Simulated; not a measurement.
# Zn3CdS4: further runs on a relaxed guess

This session takes a relaxed cell of Zn3CdS4 and sets out to compute bands, density of states and charges, tighten the relaxation and test it by its phonons.

Program: an electronic-structure code. Level of theory: DFT PBE, scalar-relativistic, plane waves, PAW. These are calculated values, not measurements.

1 further run of the same task is left out (set aside as unsound or not needed). Runs told in other sessions of the task aren't counted.

### 1 The system as given

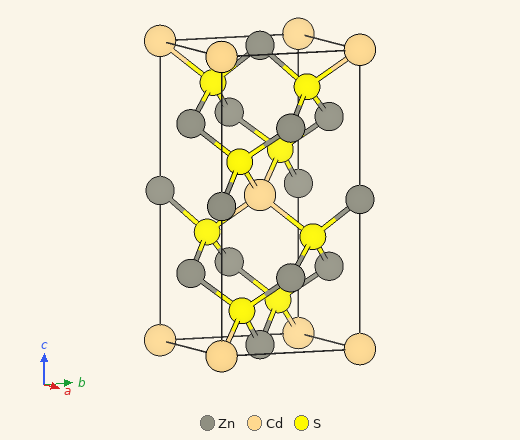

Start, viewed slightly off an axis; zinc grey, cadmium orange, sulfur yellow. Atoms on the faces are drawn again on the opposite ones. The cell drawn here is the conventional one.

Coordinates:

```
Zn Cd S
1.0
    -2.78417    2.78417    5.54408
     2.78417   -2.78417    5.54408
     2.78417    2.78417   -5.54408
Zn Cd S
3 1 4
Cartesian
  0.0000 2.7842 2.7720
  0.0000 0.0000 5.5441
  2.7842 0.0000 2.7720
  0.0000 0.0000 0.0000
  -1.3107 1.3107 7.0001
  1.3107 1.3107 4.0880
  1.3107 -1.3107 7.0001
  1.4734 1.4734 -1.4561
```

It is the end of an earlier relaxation with the same method, from a generated guess; it needn't be the stable form of this composition. At a tolerance of 0.02 Å it has space group I-42m (No. 121); it has 21.49 Å³/atom, an uncorrected energy of -0.77 eV/atom over the elements.

### 2 Static run: bands, density of states and charges

Input file input.yaml:

```yaml
crystal:
  lattice:
    - [-2.7841662, 2.7841662, 5.5440774]
    - [2.7841662, -2.7841662, 5.5440774]
    - [2.7841662, 2.7841662, -5.5440774]
  atoms:
    - { symbol: Zn, position: [0.75, 0.25, 0.5] }
    - { symbol: Zn, position: [0.5, 0.5, 0.0] }
    - { symbol: Zn, position: [0.25, 0.75, 0.5] }
    - { symbol: Cd, position: [0.0, 0.0, 0.0] }
    - { symbol: S, position: [0.86671, 0.395925, 0.0] }
    - { symbol: S, position: [0.604075, 0.604075, 0.470785] }
    - { symbol: S, position: [0.395925, 0.86671, 0.0] }
    - { symbol: S, position: [0.13329, 0.13329, 0.529215] }
basis:
  ecutwfc: 420
kpoints:
  mp_grid: { grid: [8, 8, 8] }
  band_path:
    path:
      - [[0.0, 0.0, 0.0], [0.0, 0.0, 0.5], [0.25, 0.25, 0.25], [0.0, 0.5, 0.0], [0.0, 0.0, 0.0], [0.5, 0.5, -0.5], [0.31304806, 0.68695194, -0.31304806]]
      - [[-0.31304806, 0.31304806, 0.31304806], [0.0, 0.0, 0.0]]
      - [[0.0, 0.0, 0.5], [-0.12609613, 0.12609613, 0.5]]
      - [[0.5, 0.5, -0.12609613], [0.5, 0.5, -0.5]]
    npoints: 14
hamiltonian:
  xc: pbe
scf:
  occupations: { method: gaussian, width: 0.02 }
  n_extra_bands: 20
output:
  forces: true
  stress: true
  eigenvalues: true
  populations: true
  dos: { projected: true, de: 0.02, nscf_kmesh: { grid: [12, 12, 12] } }
  bader: true
  write_density: true
  write_potential: true
  elf: true
  volumetric_format: npy
```

On the command line:

```sh
$ dft run input.yaml --threads 4 --pin off --max-ram 8192MiB --backend cpu --events-out ev --progress --plain --runs-dir out
```

Output:

```text
Warning: RAYON_NUM_THREADS=4 ignored (pool sized by the plan → 4); use --threads N
scf.n_extra_bands = 20 over 40 filled bands (N_el = 80.0): the run solves 60 bands
Engine: dft, x86_64-unknown-linux-gnu
Pseudopotentials: kind: paw
Pseudopotential: Zn, paw, valence charge 12, recommended cutoff 420 eV (normal), Zn.paw
Pseudopotential: Cd, paw, valence charge 20, recommended cutoff 420 eV (normal), Cd.paw
Pseudopotential: S, paw, valence charge 6, recommended cutoff 420 eV (normal), S.paw
Functional definition: PBE
  parameter kappa = 0.804
  parameter beta = 0.06672455060314922
  exchange = pbe_x(kappa = kappa, mu = beta*pi^2/3)
  correlation = pbe_c(beta = beta)
Crystal: 8 atoms, lattice volume = 171.901 Å³
Basis set: ecut = 420 eV, 3411 PW (Γ), exchange–correlation on 96×96×96 points (8 copies of the dense FFT grid, shifted against one another)
Bands: 60, of which v1, the nominal top of the filled ones, is band 40 counted from 1 (39 counted from 0)
Symmetry: 8 space group operations
Space group: I-42m (ITA 121), of the structure as read, at distance tolerance 5.6e-5 Å
k-points: 59 of 512 (time reversal used)
Non-local potential: Zn, projectors of the file, l = 0: 2, l = 1: 2, l = 2: 3, l = 3: 1
Non-local potential: Cd, projectors of the file, l = 0: 3, l = 1: 2, l = 2: 2, l = 3: 1
Non-local potential: S, projectors of the file, l = 0: 2, l = 1: 2, l = 2: 2
PAW form: soft (Blöchl's): semilocal exchange-correlation on the pseudo side does not see the compensation charge
PAW one-centre angular grid: Zn, 590 points (default); XC on 64 Gauss nodes
PAW one-centre angular grid: Cd, 590 points (default); XC on 64 Gauss nodes
PAW one-centre angular grid: S, 110 points (default); XC on 64 Gauss nodes
Initial density: superposition of atomic densities (neutral atoms: chi_scale 0, normalization atom), corrected by the library's trained network
Initial wavefunctions: pseudopotential atomic-orbital guess
Functional: x = pbe(κ = 0.804, μ = 0.2195149727645171), c = pbe(β = 0.06672455060314922)
SCF iter   1: F=—  HF=-21825.955385 eV  |F-HF|=—  |Δ(HF+E_count)|=         —  Δρ=6.04e-4  dr2=8.57e-4  ethr=1.77e-3  ⟨swp⟩=6.9  Hψ=15480  notcnv=0  defer=234
preconditioner: auto → Resta (q_TF=auto, 2.402 Å⁻¹)  ε∞=4.5  [insulator: Δε(μ)=1.674 eV  Ē_g=12.926 eV  σ=0.020 eV  W_gap=1.00  n_scr=36 (ndim 8)  ℏωp=24.0 eV  f_vac=0.057  D(μ)=0.00/eV (n_scr^D=0)  ε∞_Penn≈4.5]
SCF iter   2: F=—  HF=-21825.956254 eV  |F-HF|=—  |Δ(HF+E_count)|=   8.69e-4  Δρ=4.37e-4  dr2=3.31e-4  ethr=1.07e-6  ⟨swp⟩=2.9  Hψ=7282  notcnv=0  defer=641
SCF iter   3: F=—  HF=-21825.956360 eV  |F-HF|=—  |Δ(HF+E_count)|=   1.06e-4  Δρ=1.92e-4  dr2=4.15e-5  ethr=4.14e-7  ⟨swp⟩=2.0  Hψ=4760  notcnv=0  defer=641
SCF iter   4: F=—  HF=-21825.956299 eV  |F-HF|=—  |Δ(HF+E_count)|=   6.17e-5  Δρ=7.55e-5  dr2=9.21e-6  ethr=5.19e-8  ⟨swp⟩=2.0  Hψ=4386  notcnv=0  defer=641
SCF iter   5: F=—  HF=-21825.956299 eV  |F-HF|=—  |Δ(HF+E_count)|=   7.35e-7  Δρ=3.43e-5  dr2=2.03e-6  ethr=1.15e-8  ⟨swp⟩=2.1  Hψ=4167  notcnv=0  defer=641
SCF iter   6: F=—  HF=-21825.956303 eV  |F-HF|=—  |Δ(HF+E_count)|=   3.44e-6  Δρ=1.17e-5  dr2=2.40e-7  ethr=2.54e-9  ⟨swp⟩=2.0  Hψ=4838  notcnv=0  defer=641
SCF iter   7: F=-21825.956303 eV  HF=-21825.956303 eV  |F-HF|=5.90e-8  |Δ(HF+E_count)|=   3.67e-7  Δρ=7.48e-6  dr2=6.69e-8  ethr=1.25e-10  ⟨swp⟩=15.4  Hψ=27068  notcnv=0
SCF 1 converged in 7 iterations: F = -21825.956303 eV  dr2 = 6.69e-8
NSCF: frozen V_eff on 130 k-points
NSCF: frozen V_eff on 163 k-points
SCF converged after 7 iterations
Free energy (F): -21825.956303 eV
Harris-Foulkes:  -21825.956303 eV  (|F-HF|=5.90e-8)
Internal energy: -21825.956303 eV  (E = F + TS)
E sigma→0 (E₀):  -21825.956303 eV
Fermi energy:    6.654861 eV
--- Per-component energies (eV) ---
  E_band       = -512.441128
  E_kinetic    = 1324.142149
  E_local      = -10270.398879  (includes V_loc(G=0)·N_el)
  E_nonlocal   = 1991.334998
  E_hartree    = 4461.413410
  E_xc         = -975.601626
  E_vxc        = -725.772929  (∫ρ·V_xc dr)
  E_paw        = -11970.594121  (= ΣΔE_a)
  E_vpaw       = -1754.576967  (= ΣTr[D̂ρ^β])
  E_aug_tail   = -0.001061  (compensation charges beyond the density's cutoff)
  E_ewald      = -6386.251173
  E_smearing   = -0.000000  (= −TS)
  E_closure    = -0.000000  (closes the sum)
  Σ components = -21825.956303   (vs F -21825.956303, Δ=0.00e0)
--- Forces (eV/Å), atoms counted from 1 ---
  atom   1  Zn    -0.00000000    -0.00000000     0.00000000
  atom   2  Zn    -0.00000000     0.00000000    -0.00000000
  atom   3  Zn    -0.00000000     0.00000000     0.00000000
  atom   4  Cd    -0.00000000     0.00000000    -0.00000000
  atom   5  S     -0.00237278     0.00237278    -0.00381864
  atom   6  S      0.00237278     0.00237278     0.00381864
  atom   7  S      0.00237278    -0.00237278    -0.00381864
  atom   8  S     -0.00237278    -0.00237278     0.00381864
  max |Σ_I F_I| component: 2.34e-17 eV/Å
--- Stress (GPa, compression-positive) ---
        0.017300      -0.000000       0.000000
        0.000000       0.017300       0.000000
        0.000000      -0.000000       0.042279
  P = ⅓ Tr σ = 0.0256 GPa (0.256 kbar)
--- Band table (eV; the first three rows and the last of 59) ---
  k-point 0: bands = ["-95.5122", "-56.5845", "-56.5845", "-56.5835", "-6.9536", "-5.9399", "-5.9339", "-5.9339", "-1.5787", "-1.5533", "-1.5533", "-1.5429", "-1.5321", "-0.2999", "-0.2963", "-0.2963", "-0.2186", "-0.1588", "-0.1093", "-0.1093", "-0.0958", "0.0288", "0.0501", "0.0547", "0.1049", "0.2263", "0.3417", "0.3417", "1.2631", "1.2736", "2.0345", "3.2616", "3.2669", "3.2669", "3.4095", "3.8171", "3.8171", "5.7764", "5.8144", "5.8144", "7.4951", "9.3163", "9.8337", "11.4551", "11.4551", "11.5307", "11.6681", "12.2256", "12.2256", "12.2258", "13.5188", "13.5188", "13.9441", "14.1520", "16.0592", "16.8371", "17.1701", "17.1701", "17.4908", "17.5132"]
  k-point 1: bands = ["-95.5122", "-56.5845", "-56.5845", "-56.5835", "-6.8882", "-5.9760", "-5.9717", "-5.9373", "-1.5819", "-1.5690", "-1.5537", "-1.5334", "-1.5244", "-0.3113", "-0.2965", "-0.2929", "-0.1893", "-0.1769", "-0.1336", "-0.1122", "-0.0790", "0.0411", "0.0521", "0.0583", "0.0938", "0.2582", "0.2835", "0.3109", "1.2627", "1.3020", "1.9509", "3.1063", "3.1677", "3.3871", "3.7829", "3.9025", "4.0352", "5.0769", "5.5917", "5.7710", "8.1550", "9.5756", "10.2582", "11.1283", "11.1938", "11.6225", "11.7114", "12.1064", "12.3781", "12.4625", "13.0926", "13.3648", "14.7993", "14.9198", "15.6187", "16.1020", "16.4140", "16.4316", "16.9356", "16.9426"]
  k-point 2: bands = ["-95.5122", "-56.5845", "-56.5845", "-56.5835", "-6.7093", "-6.0738", "-6.0492", "-5.9600", "-1.6149", "-1.5668", "-1.5525", "-1.5138", "-1.5088", "-0.3142", "-0.2954", "-0.2884", "-0.2213", "-0.1767", "-0.1628", "-0.0694", "-0.0386", "0.0448", "0.0539", "0.0713", "0.0751", "0.2158", "0.2555", "0.3032", "1.1752", "1.1773", "1.7230", "2.9514", "3.5412", "3.7209", "3.9531", "4.1129", "4.4774", "4.5538", "5.0507", "5.6289", "9.0937", "9.8949", "10.4205", "10.4832", "11.3423", "11.8078", "11.8680", "11.9829", "12.6269", "12.8559", "13.2692", "13.6520", "14.4004", "14.7626", "15.0112", "15.2787", "15.9087", "15.9142", "16.4145", "16.6645"]
  k-point 58: bands = ["-95.5122", "-56.5845", "-56.5845", "-56.5835", "-6.5673", "-6.3895", "-5.9353", "-5.9353", "-1.6728", "-1.5635", "-1.5619", "-1.5619", "-1.5222", "-0.3359", "-0.2918", "-0.2648", "-0.2648", "-0.2324", "-0.1411", "-0.1411", "-0.1288", "-0.1120", "0.0251", "0.0938", "0.1088", "0.1173", "0.2066", "0.2066", "1.2898", "1.6849", "3.2429", "3.3259", "3.7528", "3.7703", "3.7703", "3.9290", "4.5064", "4.5064", "4.8692", "4.8692", "9.3517", "9.3517", "9.5408", "9.8748", "10.1209", "10.2916", "10.4866", "10.5061", "14.0146", "14.0146", "14.1055", "14.2913", "14.2913", "14.8563", "15.8320", "16.3616", "16.9932", "17.1346", "17.2038", "17.2038"]
--- Löwdin populations: 8 sites ---
  site symbol       q [e]
     0     Zn     10.7309
     1     Zn     10.7274
     2     Zn     10.7309
     3     Cd     18.7391
     4      S      7.0748
     5      S      7.0748
     6      S      7.0748
     7      S      7.0748
  spilling = 0.009655 (of n_electrons = 80.000000)
--- Bader charges: 8 sites ---
  site symbol  charge [e]  shift [e]
     0     Zn      0.8906     0.0023
     1     Zn      0.8857     0.0026
     2     Zn      0.8906     0.0023
     3     Cd      0.8498     0.0036
     4      S     -0.8792     0.0009
     5      S     -0.8792     0.0009
     6      S     -0.8792     0.0009
     7      S     -0.8792     0.0009
  estimated error of the sums over rays = 4.8e-4 e
```

Run time: 63 s. Hardware: 4 threads of Intel Xeon Platinum 8375C at 2.90GHz (Ice Lake), shared host; peak memory 1.4 GiB.

Site by site:

| atom | Löwdin electrons | Bader charge (e) | Bader volume (Å³) |
| --- | --- | --- | --- |
| Zn1 | 10.73 | +0.89 | 14.3 |
| Zn2 | 10.73 | +0.89 | 14.2 |
| Zn3 | 10.73 | +0.89 | 14.3 |
| Cd4 | 18.74 | +0.85 | 20.8 |
| S5 | 7.07 | -0.88 | 27.1 |
| S6 | 7.07 | -0.88 | 27.1 |
| S7 | 7.07 | -0.88 | 27.1 |
| S8 | 7.07 | -0.88 | 27.1 |

The Löwdin counts miss 0.77 of the 80 electrons, which the atomic orbitals do not span, so they are no charges.

bands.tsv at the labelled points (eV, zero at the valence-band top; the bands nearest the gap):

| point | band 37 | band 38 | band 39 | band 40 | band 41 | band 42 | band 43 | band 44 |
| --- | --- | --- | --- | --- | --- | --- | --- | --- |
| Γ | -2.00 | -0.04 | 0.00 | 0.00 | 1.68 | 3.50 | 4.02 | 5.64 |
| X | -0.82 | -0.81 | -0.67 | -0.65 | 3.09 | 3.18 | 4.43 | 4.70 |
| P | -1.00 | -0.92 | -0.67 | -0.67 | 3.65 | 3.75 | 3.75 | 4.15 |
| N | -1.63 | -1.26 | -0.81 | -0.79 | 4.24 | 4.36 | 4.95 | 5.23 |
| Γ | -2.00 | -0.04 | 0.00 | 0.00 | 1.68 | 3.50 | 4.02 | 5.64 |
| M | -1.31 | -1.31 | -0.95 | -0.95 | 3.54 | 3.54 | 3.73 | 4.06 |
| S | -1.48 | -1.45 | -0.74 | -0.67 | 4.03 | 4.30 | 4.51 | 4.53 |
| S0 | -1.48 | -1.45 | -0.74 | -0.67 | 4.03 | 4.30 | 4.51 | 4.53 |
| Γ | -2.00 | -0.04 | 0.00 | 0.00 | 1.68 | 3.50 | 4.02 | 5.64 |
| X | -0.82 | -0.81 | -0.67 | -0.65 | 3.09 | 3.18 | 4.43 | 4.70 |
| R | -1.01 | -0.85 | -0.80 | -0.69 | 3.28 | 3.43 | 4.88 | 4.88 |
| G | -1.01 | -0.85 | -0.80 | -0.69 | 3.28 | 3.43 | 4.88 | 4.88 |
| M | -1.31 | -1.31 | -0.95 | -0.95 | 3.54 | 3.54 | 3.73 | 4.06 |

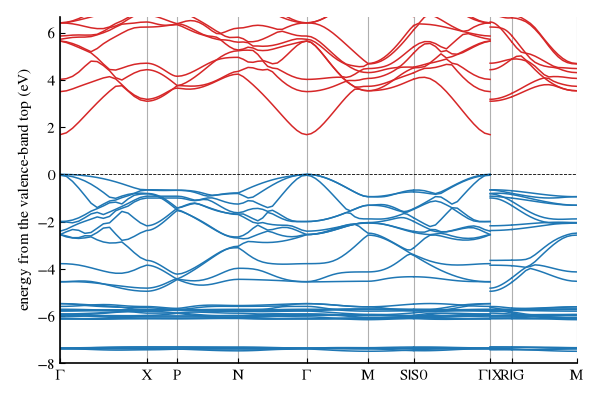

Bands along the path; filled bands blue, empty bands red. Deeper bands lie below the window drawn.

Counts of states by energy window (eV from the valence-band top), total and by projection:

| from | to | total | Zn 4s | Zn 3d | Cd 4d | S 3p |
| --- | --- | --- | --- | --- | --- | --- |
| -7 | -6 | 9.12 | 0.06 | 8.19 | 0.05 | 0.79 |
| -6 | -5 | 20.88 | 0.15 | 19.66 | 0.15 | 0.72 |
| -5 | -4 | 3.99 | 0.87 | 0.37 | 0.04 | 2.41 |
| -4 | -3 | 2.74 | 0.29 | 0.31 | 0.04 | 1.61 |
| -3 | -2 | 5.13 | 0.13 | 0.34 | 0.07 | 4.23 |
| -2 | -1 | 7.76 | 0.07 | 0.45 | 0.10 | 6.73 |
| -1 | 0 | 4.38 | 0.01 | 0.25 | 0.08 | 3.88 |
| 0 | 1 | 0.00 | 0.00 | 0.00 | 0.00 | 0.00 |
| 1 | 2 | 0.01 | 0.00 | 0.00 | 0.00 | 0.00 |
| 2 | 3 | 0.21 | 0.08 | 0.00 | 0.00 | 0.04 |
| 3 | 4 | 2.48 | 0.62 | 0.01 | 0.00 | 0.47 |
| 4 | 5 | 5.81 | 1.45 | 0.01 | 0.00 | 1.08 |
| 5 | 6 | 4.14 | 0.66 | 0.01 | 0.00 | 0.55 |
| 6 | 7 | 4.63 | 0.23 | 0.01 | 0.00 | 0.24 |

Below -7 eV lie 26 or so more states.

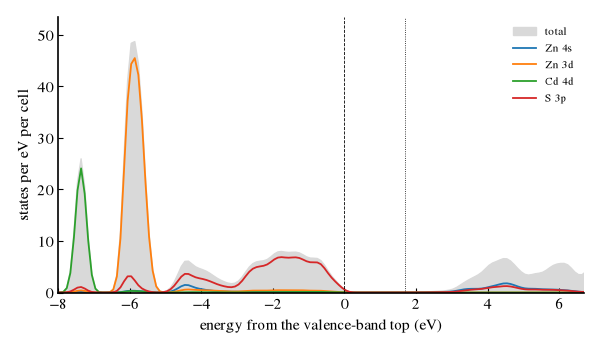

Total and projected density of states, smoothed over about 0.40 eV. The dotted line marks the lowest empty level found on the path.

Axes a, b and c in the maps are those of this run's conventional cell (a, b, c = 5.568, 5.568, 11.088 Å).

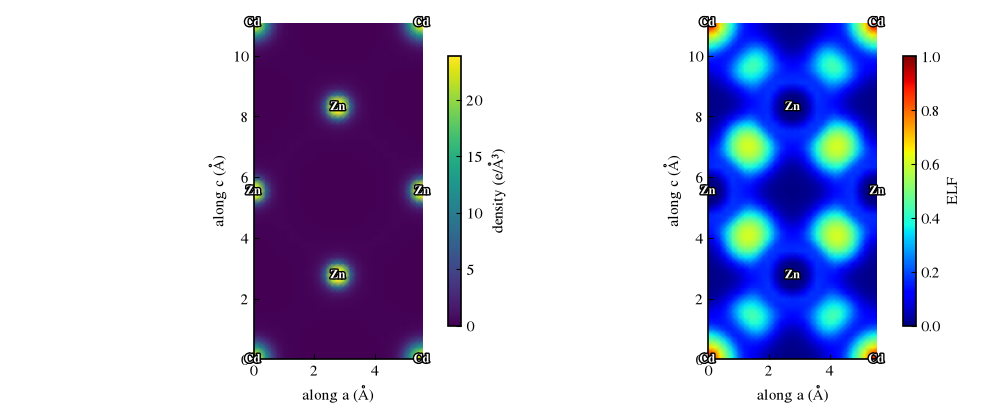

Density (left) and ELF (right) in a lattice plane of the grid's cell (edges 5.57 and 11.09 Å, at 0.000 of the third edge), which holds Zn and Cd. Only atoms in the plane are labelled; the density scale stops at 23.84 e/Å³. Both are smooth fields of the valence electrons: close to the nuclei they are not physical.

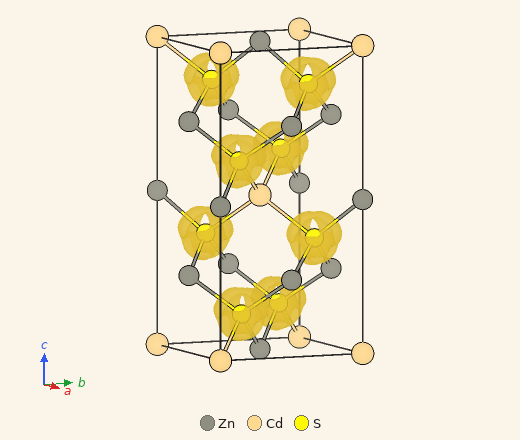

Surface of ELF = 0.83, drawn in one cell.

Maxima of ELF outside the ion cores: 0.89 on the S–Zn line, 0.9 Å from S; 0.89 on the S–Cd line, 0.8 Å from S.

(Part 1 of 3 ends here.)
